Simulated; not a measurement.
# Li on Rh(111): change of the work function, part 2 of 4

Aim: the work function of Rh(111) at several coverages of Li (fcc site), and the dipole that each adsorbate carries.

Plane-wave DFT, PBE, built-in PAW.

So far, work function, upper face (eV): step 2 (the clean slab) 5.17.

### 3. Adsorbate added, k-mesh 4×4×1, coverage 0.111 ML

System of this step: Li/Rh(111). The cell holds 37 atoms: 36 Rh and 1 Li. Cell: a = 8.061 Å, b = 8.061 Å, c = 26.882 Å, α = 90.0°, β = 90.0°, γ = 60.0°. Vacuum lies along c.

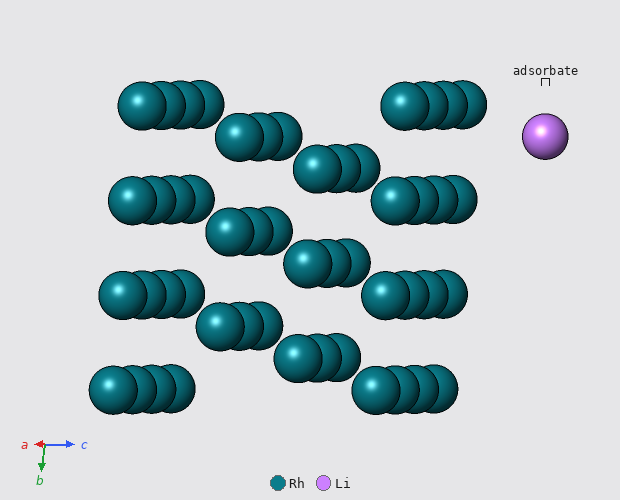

The cell of this step (rhodium blue, lithium purple). Some periodic images of atoms are drawn too.

The clean slab as it ended is repeated in the plane and the adsorbate is set on one face; the cell's size fixes the coverage, and the k-mesh shrinks with it to keep the sampling density about even. Adsorbate and upper layers relax, since the dipole depends on the height.

Input file input.yaml:

```yaml
crystal:
  lattice:
    - [8.0610173054, -1.0e-10, 0.0]
    - [4.0305086528, 6.9810457668, 0.0]
    - [0.0, 0.0, 26.8819036967]
  atoms:
    - { symbol: Rh, position: [0.0, 0.0, 0.3347977175] }
    - { symbol: Rh, position: [0.1111111111, 0.1111111111, 0.4164113951] }
    - { symbol: Rh, position: [0.2222222222, 0.2222222222, 0.4978846812] }
    - { symbol: Rh, position: [0.0, 0.0, 0.5793417999] }
    - { symbol: Rh, position: [0.0, 0.3333333333, 0.3347977175] }
    - { symbol: Rh, position: [0.1111111111, 0.4444444444, 0.4164113951] }
    - { symbol: Rh, position: [0.2222222222, 0.5555555556, 0.4978846812] }
    - { symbol: Rh, position: [0.0, 0.3333333333, 0.5793417999] }
    - { symbol: Rh, position: [0.0, 0.6666666667, 0.3347977175] }
    - { symbol: Rh, position: [0.1111111111, 0.7777777778, 0.4164113951] }
    - { symbol: Rh, position: [0.2222222222, 0.8888888889, 0.4978846812] }
    - { symbol: Rh, position: [0.0, 0.6666666667, 0.5793417999] }
    - { symbol: Rh, position: [0.3333333333, 0.0, 0.3347977175] }
    - { symbol: Rh, position: [0.4444444444, 0.1111111111, 0.4164113951] }
    - { symbol: Rh, position: [0.5555555556, 0.2222222222, 0.4978846812] }
    - { symbol: Rh, position: [0.3333333333, 0.0, 0.5793417999] }
    - { symbol: Rh, position: [0.3333333333, 0.3333333333, 0.3347977175] }
    - { symbol: Rh, position: [0.4444444444, 0.4444444444, 0.4164113951] }
    - { symbol: Rh, position: [0.5555555556, 0.5555555556, 0.4978846812] }
    - { symbol: Rh, position: [0.3333333333, 0.3333333333, 0.5793417999] }
    - { symbol: Rh, position: [0.3333333333, 0.6666666667, 0.3347977175] }
    - { symbol: Rh, position: [0.4444444444, 0.7777777778, 0.4164113951] }
    - { symbol: Rh, position: [0.5555555556, 0.8888888889, 0.4978846812] }
    - { symbol: Rh, position: [0.3333333333, 0.6666666667, 0.5793417999] }
    - { symbol: Rh, position: [0.6666666667, 0.0, 0.3347977175] }
    - { symbol: Rh, position: [0.7777777778, 0.1111111111, 0.4164113951] }
    - { symbol: Rh, position: [0.8888888889, 0.2222222222, 0.4978846812] }
    - { symbol: Rh, position: [0.6666666667, 0.0, 0.5793417999] }
    - { symbol: Rh, position: [0.6666666667, 0.3333333333, 0.3347977175] }
    - { symbol: Rh, position: [0.7777777778, 0.4444444444, 0.4164113951] }
    - { symbol: Rh, position: [0.8888888889, 0.5555555556, 0.4978846812] }
    - { symbol: Rh, position: [0.6666666667, 0.3333333333, 0.5793417999] }
    - { symbol: Rh, position: [0.6666666667, 0.6666666667, 0.3347977175] }
    - { symbol: Rh, position: [0.7777777778, 0.7777777778, 0.4164113951] }
    - { symbol: Rh, position: [0.8888888889, 0.8888888889, 0.4978846812] }
    - { symbol: Rh, position: [0.6666666667, 0.6666666667, 0.5793417999] }
    - { symbol: Li, position: [0.1111111111, 0.1111111111, 0.6652022825] }
kpoints:
  mp_grid: { grid: [4, 4, 1] }
hamiltonian:
  xc: pbe
scf:
  occupations: { method: fermi_dirac, width: 0.1 }
  convergence: { dr2_threshold: 1.0e-08 }
efield:
  axis: 3
  dipole_correction: true
  ramp_position: 0.97
  ramp_width: 0.06
relax:
  f_tol: 0.02
  max_steps: 60
  constraints:
    - { sites: [0, 1, 4, 5, 8, 9, 12, 13, 16, 17, 20, 21, 24, 25, 28, 29, 32, 33] }
output:
  write_potential: true
  write_density: true
  volumetric_format: npy
```

Command:

```sh
> dft run input.yaml --threads 4 --pin off --max-ram 16384MiB --backend cpu --events-out ev --progress --plain --runs-dir out
```

Numbers of over 12 decimals in the logs are rounded to 6 here.

The program printed:

```text
[...]
Crystal: 37 atoms, lattice volume = 1512.761 Å³
Basis set: ecut = 420 eV, 29663 PW (Γ), exchange–correlation on 108×108×360 points (8 copies of the dense FFT grid, shifted against one another)
Bands: 369, of which v1, the nominal top of the filled ones, is band 308 counted from 1 (307 counted from 0)
Symmetry: 6 space group operations
[...]
k-points: 4 of 16 (time reversal used)
[...]
SCF iter   1: F=—  HF=-230696.134488 eV  |F-HF|=—  |Δ(HF+E_count)|=         —  Δρ=3.93e-3  dr2=1.04e0  ethr=1.77e-3  p=0.570 e·Å  D=6.82e-2 V/Å  ΔV_dip=-1.83 eV  dr2_dipole=2.08e-1  V_vac-E_F(+/−)=3.16/5.00 eV  ⟨swp⟩=7.2  Hψ=5814  notcnv=0  defer=34
[...]
SCF iter  10: F=-230696.205953 eV  HF=-230696.205953 eV  |F-HF|=4.94e-8  |Δ(HF+E_count)|=   6.63e-8  Δρ=4.13e-7  dr2=4.56e-9  ethr=1.63e-12  p=0.604 e·Å  D=7.22e-2 V/Å  ΔV_dip=-1.94 eV  dr2_dipole=1.69e-11  V_vac-E_F(+/−)=3.24/5.18 eV  ⟨swp⟩=9.0  Hψ=9948  notcnv=0
SCF 1 converged in 10 iterations: F = -230696.205953 eV  dr2 = 4.56e-9
[...]
relax step   1: F+E_penalty+E_count = -230696.20595316 eV  Δ(F+E_penalty+E_count) = +0.000e0 eV  max|allowed force component| = 5.325e-1 eV/Å  Δτ_max = 0.0000 Å  (10 SCF iters, accepted)
[...]
SCF iter  10: F=-230696.260934 eV  HF=-230696.260934 eV  |F-HF|=6.74e-8  |Δ(HF+E_count)|=   1.13e-7  Δρ=3.95e-7  dr2=2.06e-9  ethr=1.63e-12  p=0.502 e·Å  D=6.00e-2 V/Å  ΔV_dip=-1.61 eV  dr2_dipole=2.79e-10  V_vac-E_F(+/−)=3.57/5.18 eV  ⟨swp⟩=9.0  Hψ=9365  notcnv=0
SCF 2 converged in 10 iterations: F = -230696.260934 eV  dr2 = 2.06e-9
[...]
relax step   2: F+E_penalty+E_count = -230696.26093429 eV  Δ(F+E_penalty+E_count) = -5.498e-2 eV  max|allowed force component| = 7.163e-2 eV/Å  Δτ_max = 0.1954 Å  (10 SCF iters, accepted)
SCF iter   1: F=—  HF=-230696.262294 eV  |F-HF|=—  |Δ(HF+E_count)|=         —  Δρ=8.19e-4  dr2=6.04e-2  ethr=4.93e-5  p=0.502 e·Å  D=6.00e-2 V/Å  ΔV_dip=-1.61 eV  dr2_dipole=2.02e-2  V_vac-E_F(+/−)=3.57/5.18 eV  ⟨swp⟩=2.5  Hψ=2360  notcnv=0  defer=71
[...]
SCF iter   8: F=-230696.262873 eV  HF=-230696.262873 eV  |F-HF|=8.68e-8  |Δ(HF+E_count)|=   2.37e-7  Δρ=5.71e-7  dr2=7.34e-9  ethr=1.63e-12  p=0.510 e·Å  D=6.10e-2 V/Å  ΔV_dip=-1.64 eV  dr2_dipole=4.71e-11  V_vac-E_F(+/−)=3.54/5.18 eV  ⟨swp⟩=9.5  Hψ=10030  notcnv=0
SCF 3 converged in 8 iterations: F = -230696.262873 eV  dr2 = 7.34e-9
relax step   3: F+E_penalty+E_count = -230696.26287341 eV  Δ(F+E_penalty+E_count) = -1.939e-3 eV  max|allowed force component| = 1.745e-2 eV/Å  Δτ_max = 0.0097 Å  (8 SCF iters, accepted)
NSCF: frozen V_eff on 4 k-points
[...]
SCF converged after 8 iterations
Free energy (F): -230696.262873 eV
[...]
Internal energy: -230694.342289 eV  (E = F + TS)
E sigma→0 (E₀):  -230695.302581 eV
Entropy (-TS):   -1.920585 eV (-51.908 meV/atom)
Fermi energy:    4.457911 eV
Dipole field:    D = 0.061031 V/Å  (p = 0.510221 e·Å, saw-weighted, corrected)
Work function:   Φ+ = 3.5411 eV   Φ− = 5.1818 eV
[...]
--- Forces (eV/Å), atoms counted from 1 ---
  atom   1  Rh    -0.00538336    -0.00310809     0.04345323
  atom   2  Rh    -0.00000000     0.00000000    -0.00204195
  atom   3  Rh    -0.00298622    -0.00172409     0.00593767
  atom   4  Rh    -0.01510891    -0.00872313     0.00267032
  atom   5  Rh     0.00000000     0.00621617     0.04345323
  atom   6  Rh     0.01103888    -0.00725797    -0.04544010
  atom   7  Rh     0.00335597    -0.00193757     0.00110781
  atom   8  Rh     0.00000000     0.01744627     0.00267032
  atom   9  Rh    -0.00740649     0.00427614     0.05025046
  atom  10  Rh     0.01180503    -0.00593097    -0.04544010
  atom  11  Rh     0.00000000     0.00344819     0.00593767
  atom  12  Rh     0.00543481    -0.00313779     0.00888799
  atom  13  Rh     0.00538336    -0.00310809     0.04345323
  atom  14  Rh    -0.00076615     0.01318894    -0.04544010
  atom  15  Rh     0.00000000     0.00387514     0.00110781
  atom  16  Rh     0.01510891    -0.00872313     0.00267032
  atom  17  Rh     0.00259826     0.00150011     0.03264556
  atom  18  Rh     0.00000000    -0.00000000     0.00283092
  atom  19  Rh    -0.00335597    -0.00193757     0.00110781
  atom  20  Rh    -0.00910307    -0.00525566     0.00357717
  atom  21  Rh    -0.00000000    -0.00300021     0.03264556
  atom  22  Rh    -0.01180503    -0.00593097    -0.04544010
  atom  23  Rh     0.00235496    -0.00135964    -0.01182322
  atom  24  Rh     0.00000000     0.01051132     0.00357717
  atom  25  Rh    -0.00000000    -0.00855228     0.05025046
  atom  26  Rh     0.00076615     0.01318894    -0.04544010
  atom  27  Rh     0.00298622    -0.00172409     0.00593767
  atom  28  Rh     0.00000000     0.00627557     0.00888799
  atom  29  Rh    -0.00259826     0.00150011     0.03264556
  atom  30  Rh    -0.01103888    -0.00725797    -0.04544010
  atom  31  Rh     0.00000000     0.00271927    -0.01182322
  atom  32  Rh     0.00910307    -0.00525566     0.00357717
  atom  33  Rh     0.00740649     0.00427614     0.05025046
  atom  34  Rh    -0.00000000    -0.00000000    -0.14059461
  atom  35  Rh    -0.00235496    -0.00135964    -0.01182322
  atom  36  Rh    -0.00543481    -0.00313779     0.00888799
  atom  37  Li     0.00000000     0.00000000     0.00230747
  max |Σ_I F_I| component: 1.78e-5 eV/Å
--- Band table (eV) ---
  k-point 0: bands = [... 304 lower, 4.3715, 4.3715, 4.3740, 4.4305, 4.4305, 4.4405, 4.4455, 4.4455, ... 57 higher]
  k-point 1: bands = [... 304 lower, 4.4109, 4.4215, 4.4330, 4.4576, 4.4916, 4.5581, 4.5600, 4.5931, ... 57 higher]
  k-point 2: bands = [... 304 lower, 4.2925, 4.4432, 4.4481, 4.5765, 4.5897, 4.5979, 4.6179, 4.6304, ... 57 higher]
  k-point 3: bands = [... 304 lower, 4.3028, 4.4559, 4.5009, 4.5099, 4.5767, 4.6074, 4.6114, 4.6869, ... 57 higher]
--- Relaxed structure (3 steps of the walk, 3 accepted, 0 SCFs on fresh bases) ---
  F+E_penalty+E_count = -230696.26287341 eV   max|allowed force component| = 1.745e-2 eV/Å
  atoms:
    - { symbol: Rh, position: [1.1111113280699722e-11, 1.1111113280699718e-11, 0.334798] }
    - { symbol: Rh, position: [0.111111, 0.111111, 0.4164113951] }
    - { symbol: Rh, position: [0.222209, 0.222209, 0.498022] }
    - { symbol: Rh, position: [-0.000754839, -0.000754839, 0.579450] }
    - { symbol: Rh, position: [1.1111084274872951e-11, 0.333333, 0.334798] }
    - { symbol: Rh, position: [0.111111, 0.444444, 0.4164113951] }
    - { symbol: Rh, position: [0.222348, 0.555493, 0.498131] }
    - { symbol: Rh, position: [-0.000754839, 0.334843, 0.579450] }
    - { symbol: Rh, position: [-2.2222279572048365e-11, 0.666667, 0.334798] }
    - { symbol: Rh, position: [0.111111, 0.777778, 0.4164113951] }
    - { symbol: Rh, position: [0.222209, 0.888916, 0.498022] }
    - { symbol: Rh, position: [1.0987296135356317e-5, 0.666661, 0.579476] }
    - { symbol: Rh, position: [0.333333, 1.1111113280699718e-11, 0.334798] }
    - { symbol: Rh, position: [0.444444, 0.111111, 0.4164113951] }
    - { symbol: Rh, position: [0.555493, 0.222348, 0.498131] }
    - { symbol: Rh, position: [0.334843, -0.000754839, 0.579450] }
    - { symbol: Rh, position: [0.333333, 0.333333, 0.334798] }
    - { symbol: Rh, position: [0.444444, 0.444444, 0.4164113951] }
    - { symbol: Rh, position: [0.555493, 0.555493, 0.498131] }
    - { symbol: Rh, position: [0.333104, 0.333104, 0.579928] }
    - { symbol: Rh, position: [0.333333, 0.666667, 0.334798] }
    - { symbol: Rh, position: [0.444444, 0.777778, 0.4164113951] }
    - { symbol: Rh, position: [0.556130, 0.888602, 0.497764] }
    - { symbol: Rh, position: [0.333104, 0.667125, 0.579928] }
    - { symbol: Rh, position: [0.666667, -2.2222204306928896e-11, 0.334798] }
    - { symbol: Rh, position: [0.777778, 0.111111, 0.4164113951] }
    - { symbol: Rh, position: [0.888916, 0.222209, 0.498022] }
    - { symbol: Rh, position: [0.666661, 1.0987296135357152e-5, 0.579476] }
    - { symbol: Rh, position: [0.666667, 0.333333, 0.334798] }
    - { symbol: Rh, position: [0.777778, 0.444444, 0.4164113951] }
    - { symbol: Rh, position: [0.888602, 0.556130, 0.497764] }
    - { symbol: Rh, position: [0.667125, 0.333104, 0.579928] }
    - { symbol: Rh, position: [0.666667, 0.666667, 0.334798] }
    - { symbol: Rh, position: [0.777778, 0.777778, 0.4164113951] }
    - { symbol: Rh, position: [0.888602, 0.888602, 0.497764] }
    - { symbol: Rh, position: [0.666661, 0.666661, 0.579476] }
    - { symbol: Li, position: [0.111111, 0.111111, 0.658268] }
```

Wall time 6.3 min (4 threads of Arm Neoverse V1, shared host); peak memory 9.3 GiB; 19 min of CPU time.

Relaxation path:

| step | energy less that of the first step (eV) | largest force component (eV/Å) |
| --- | --- | --- |
| 1 | 0.0000 | 0.5325 |
| 2 | -0.0550 | 0.0716 |
| 3 | -0.0569 | 0.0174 |

The run keeps the 6 symmetry operations that it works with, so distortions that break them were not tested.

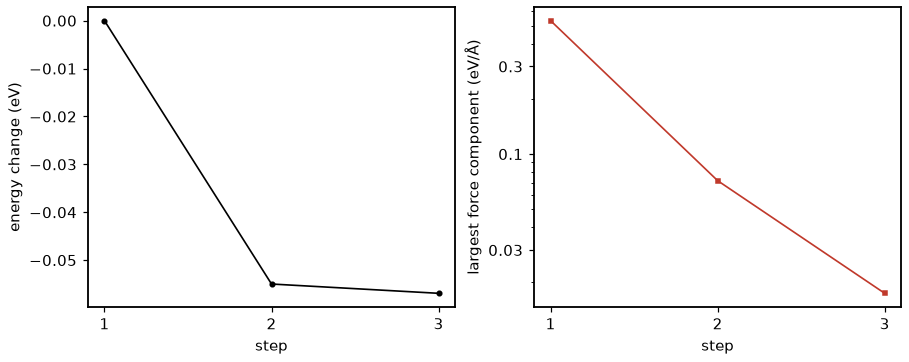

Energy and largest force along the relaxation.

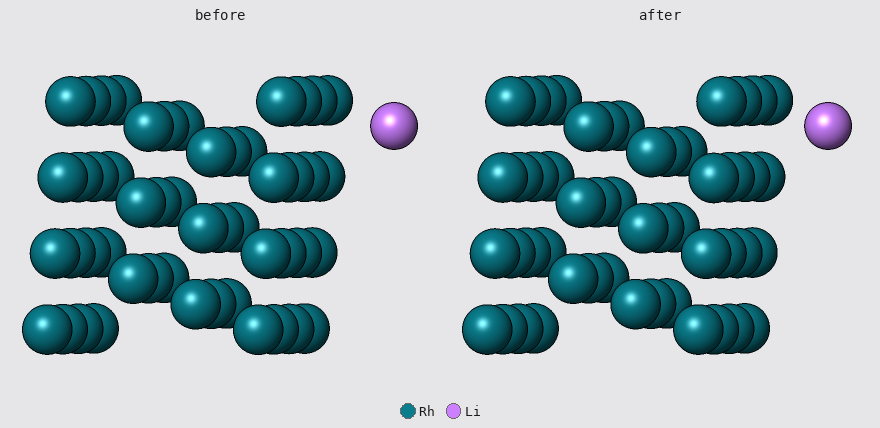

The structure before and after the relaxation, drawn at the same scale.

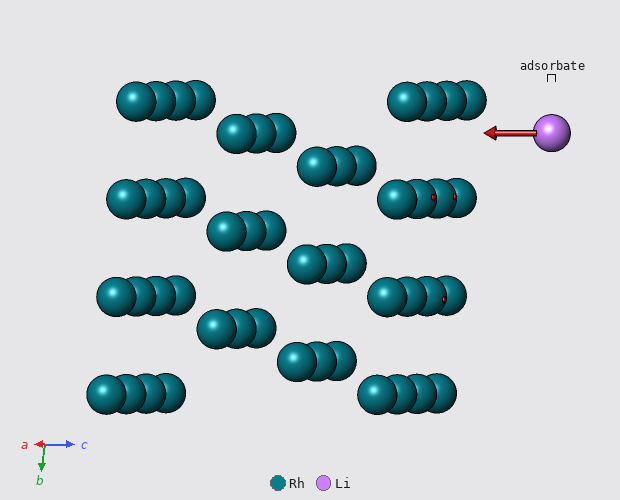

Displacements in the relaxation, exaggerated; the longest in the cell stands for 0.19 Å. Some periodic images of atoms are drawn too.

The atoms that moved most (Å):

| atom | dx | dy | dz | length |
| --- | --- | --- | --- | --- |
| Li37 | 0.000 | 0.000 | -0.186 | 0.186 |
| Rh20 | -0.003 | -0.002 | 0.016 | 0.016 |
| Rh32 | 0.003 | -0.002 | 0.016 | 0.016 |
| Rh24 | 0.000 | 0.003 | 0.016 | 0.016 |
| Rh4 | -0.009 | -0.005 | 0.003 | 0.011 |
| Rh8 | 0.000 | 0.011 | 0.003 | 0.011 |
| Rh16 | 0.009 | -0.005 | 0.003 | 0.011 |
| Rh7 | 0.001 | 0.000 | 0.007 | 0.007 |

The relaxed structure:

```cif
data_structure
_symmetry_space_group_name_H-M 'P 1'
_symmetry_Int_Tables_number 1
_cell_length_a 8.0610
_cell_length_b 8.0610
_cell_length_c 26.8819
_cell_angle_alpha 90.000
_cell_angle_beta 90.000
_cell_angle_gamma 60.000
_cell_volume 1512.76
loop_
_atom_site_label
_atom_site_type_symbol
_atom_site_fract_x
_atom_site_fract_y
_atom_site_fract_z
_atom_site_occupancy
Rh1 Rh 0.00000 0.00000 0.33480 1
Rh2 Rh 0.11111 0.11111 0.41641 1
Rh3 Rh 0.22221 0.22221 0.49802 1
Rh4 Rh 0.99925 0.99925 0.57945 1
Rh5 Rh 0.00000 0.33333 0.33480 1
Rh6 Rh 0.11111 0.44444 0.41641 1
Rh7 Rh 0.22235 0.55549 0.49813 1
Rh8 Rh 0.99925 0.33484 0.57945 1
Rh9 Rh 0.00000 0.66667 0.33480 1
Rh10 Rh 0.11111 0.77778 0.41641 1
Rh11 Rh 0.22221 0.88892 0.49802 1
Rh12 Rh 0.00001 0.66666 0.57948 1
Rh13 Rh 0.33333 0.00000 0.33480 1
Rh14 Rh 0.44444 0.11111 0.41641 1
Rh15 Rh 0.55549 0.22235 0.49813 1
Rh16 Rh 0.33484 0.99925 0.57945 1
Rh17 Rh 0.33333 0.33333 0.33480 1
Rh18 Rh 0.44444 0.44444 0.41641 1
Rh19 Rh 0.55549 0.55549 0.49813 1
Rh20 Rh 0.33310 0.33310 0.57993 1
Rh21 Rh 0.33333 0.66667 0.33480 1
Rh22 Rh 0.44444 0.77778 0.41641 1
Rh23 Rh 0.55613 0.88860 0.49776 1
Rh24 Rh 0.33310 0.66713 0.57993 1
Rh25 Rh 0.66667 0.00000 0.33480 1
Rh26 Rh 0.77778 0.11111 0.41641 1
Rh27 Rh 0.88892 0.22221 0.49802 1
Rh28 Rh 0.66666 0.00001 0.57948 1
Rh29 Rh 0.66667 0.33333 0.33480 1
Rh30 Rh 0.77778 0.44444 0.41641 1
Rh31 Rh 0.88860 0.55613 0.49776 1
Rh32 Rh 0.66713 0.33310 0.57993 1
Rh33 Rh 0.66667 0.66667 0.33480 1
Rh34 Rh 0.77778 0.77778 0.41641 1
Rh35 Rh 0.88860 0.88860 0.49776 1
Rh36 Rh 0.66666 0.66666 0.57948 1
Li37 Li 0.11111 0.11111 0.65827 1
```

This step gave:

* energy at zero smearing: -230695.3026 eV
* work function, upper face: 3.541 eV
* work function, lower face: 5.182 eV
* dipole along the normal: 0.5102 e·Å
* step between the vacuum levels: -1.641 eV

Running mean over 2.194 Å of the planar mean; the ramp of the sawtooth is left out. Table of electron's electrostatic potential energy less the Fermi level by z:

| z (Å) | electron's electrostatic potential energy less the Fermi level (eV) |
| --- | --- |
| 4 | 5.18 |
| 6 | 5.11 |
| 8 | -5.56 |
| 10 | -13.1 |
| 12 | -13.3 |
| 14 | -13.1 |
| 16 | -11.6 |
| 18 | 3.31 |
| 20 | 3.53 |
| 22 | 3.54 |

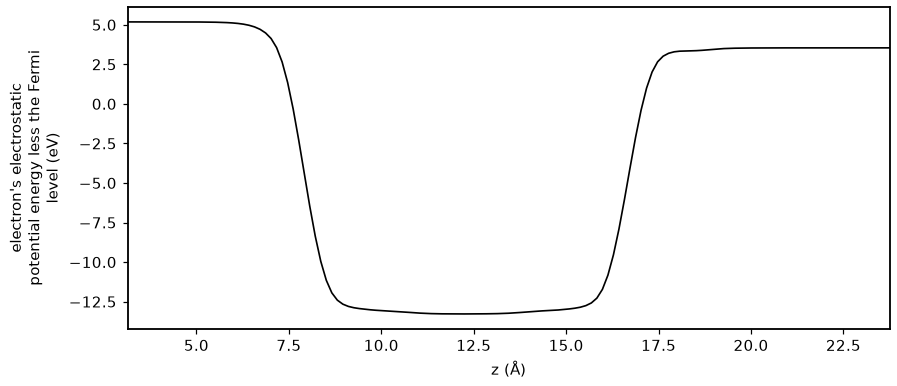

Electron's electrostatic potential energy less the Fermi level against z.

The relaxation took 3 steps and lowered the energy by 0.057 eV; the largest force on the free atoms ends at 0.017 eV/Å.

The covered face has 3.54 eV, -1.63 eV against the clean one; the bare back face has moved by +0.01 eV, a measure of how thin the slab is.

(Part 2 of 4 ends here.)

[Logs are printed without paths, hosts, clocks, repeated set-up lines and the standing remarks that a program may print on its own settings, such as how far it seeks lower states.]

[Hosts, paths, dates, database ids (printed as entryN), source tags and the programs' standing remarks are cut or masked in the printed files.]

[Maps of the electrostatic potential energy from the program leave out the sawtooth potential of an applied field or a dipole correction, so their vacuum need not be flat; planar profiles and work functions include it.]
